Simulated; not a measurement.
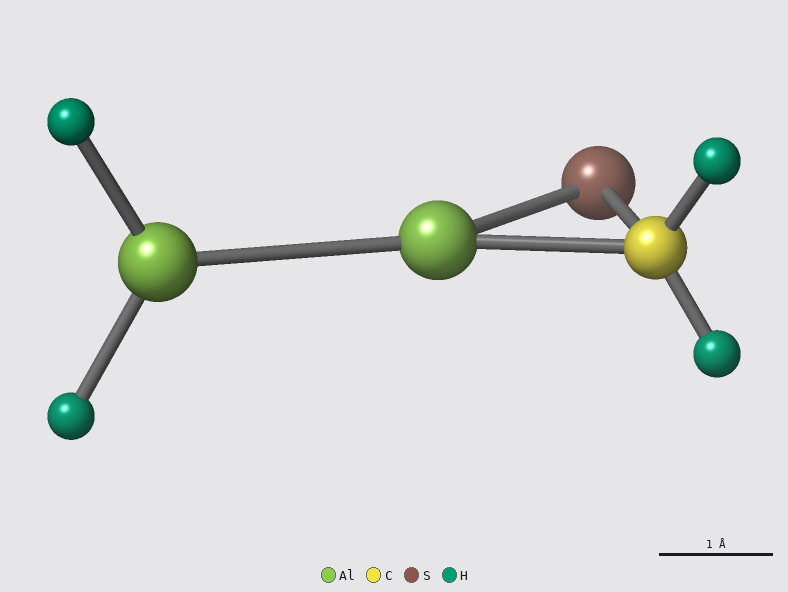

The picture shows a molecular structure as a ball-and-stick model.

Computed geometry: PBE0-D4/def2-TZVP optimisation. No frequency run is at hand to confirm it as a minimum.

> Give the formula.

CH4Al2S, 8 atoms: 1 carbon, 4 hydrogen, 2 aluminium and 1 sulfur.

> What is the point group of this geometry?

Cs.

> How many sets of symmetry-equivalent atoms are there?

6: 1 Al, 1 Al, 1 C, 1 S, 2 H, 2 H.

More results for the same structure follow; atom numbers are the same in all pictures, views and colours differ.

Geometry

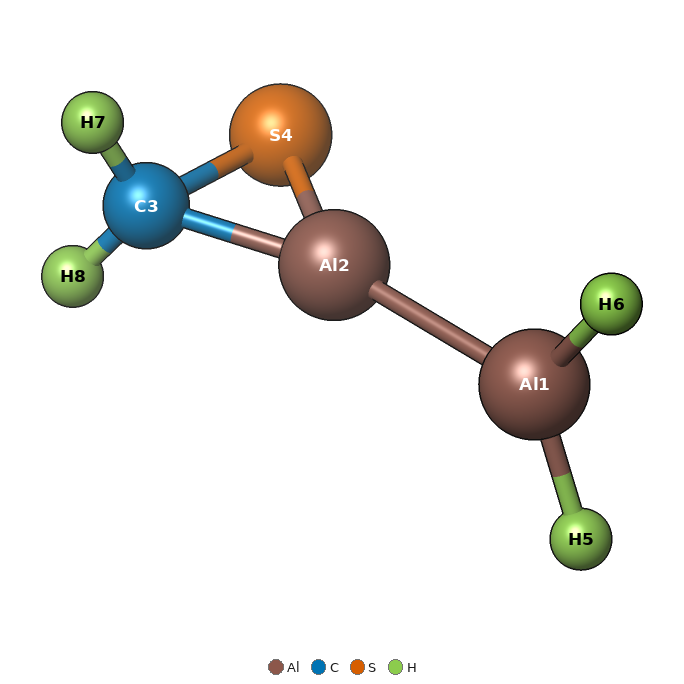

Atoms carry their numbers in the input. No frequency run is at hand to confirm it as a minimum.

Give these bond angles: Al2–Al1–H5, H5–Al1–H6, Al1–Al2–C3, Al1–Al2–S4, C3–Al2–S4, Al2–C3–S4, Al2–C3–H7, S4–C3–H7, H7–C3–H8, Al2–S4–C3.

```
     angle  degrees
Al2–Al1–H5    120.0
 H5–Al1–H6    120.1
Al1–Al2–C3    160.2
Al1–Al2–S4    145.3
 C3–Al2–S4     54.5
 Al2–C3–S4     68.3
 Al2–C3–H7    121.7
  S4–C3–H7    112.1
  H7–C3–H8    111.8
 Al2–S4–C3     57.2
```

Dipole moment

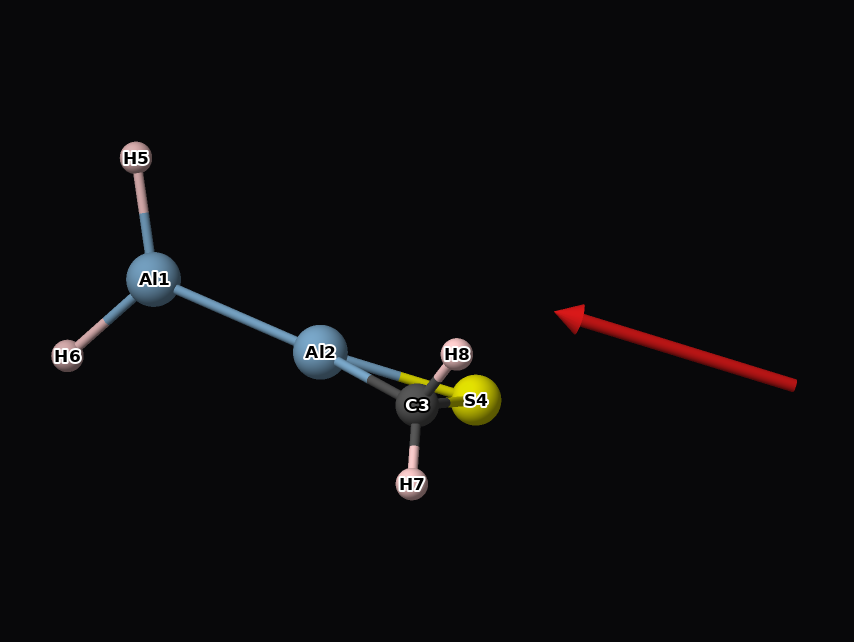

The arrow beside the molecule shows the direction of the dipole moment, from the negative to the positive end (its length means nothing). No frequency run is at hand to confirm it as a minimum. Method: RKS PBE0-D4/def2-TZVP.

> How large is the dipole moment?

2.90 D; it points from the side of S4 to the side of H5, H6 (the outermost atoms at the two ends).

Electronic properties

No frequency run is at hand to confirm it as a minimum. Method: RKS PBE0-D4/def2-TZVPP.

What does the calculation give?

- HOMO energy (Kohn–Sham orbital): −6.62 eV
- LUMO energy (Kohn–Sham orbital): −2.67 eV
- HOMO–LUMO gap: 3.95 eV
- dispersion correction: −13.9 kJ/mol

Charges

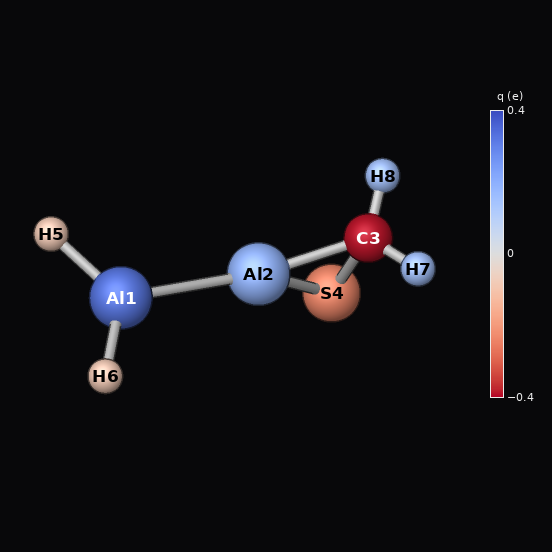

Atoms are coloured by their Mulliken charges. No frequency run is at hand to confirm it as a minimum. Level of theory: RKS PBE0-D4/def2-TZVP.

> Which atom carries the highest charge (most positive or least negative)?

Al1 (0.31 e).

> And the lowest?

C3 (−0.39 e).

Give the Mulliken charges atom by atom.

```csv
atom,value (e)
Al1,0.31
Al2,0.18
C3,−0.39
S4,−0.23
H5,−0.08
H6,−0.08
H7,0.14
H8,0.14
```

Mulliken values depend strongly on the basis set and can even reverse the polarity of a bond.

Wall time of the runs with 8 atoms in the input: PBE0-D4/def2-TZVPP, 3.9 s; PBE0-D4/def2-TZVP, 31 s. They ran on 2 threads of Arm Neoverse V1. Launch command: `dft run in.yaml --threads 2 --pin off --events-out ev --progress --plain --max-ram 4352MiB`. Each time covers all that its run computed. The hosts were shared, so the times are rough. The program was a development build.
